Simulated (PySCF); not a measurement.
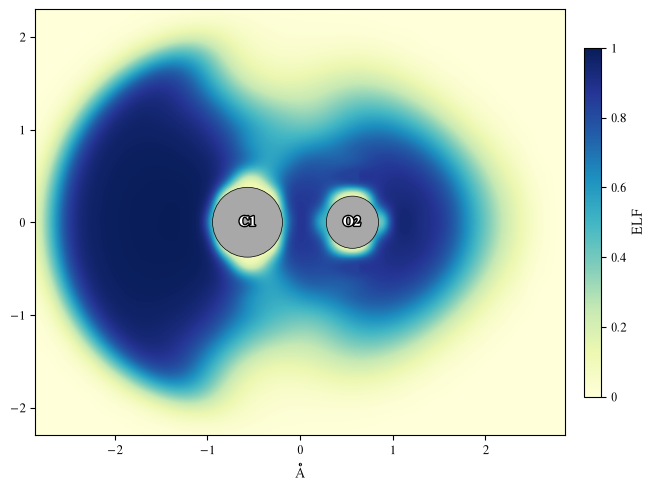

*CO. Electron localisation function on a plane that holds the molecular axis. Grey discs cover the atomic cores.*

The calculation used PySCF 2.14.0, PBE0/aug-pcseg-1, non-relativistic, at a bond length of 1.132 Å.

```yaml
atoms:
  - { symbol: C, position_ang: [0.0000, 0.0000, -0.6468] }
  - { symbol: O, position_ang: [0.0000, 0.0000, 0.4852] }
```

Q: What does the map show?

A: The section cuts through C and O sites. C–O (1.13 Å): the ELF peaks at about 0.85 between the atoms (a short, multiple covalent bond). The ELF also peaks beside O2 and C1, away from the bonds: lone-pair regions.
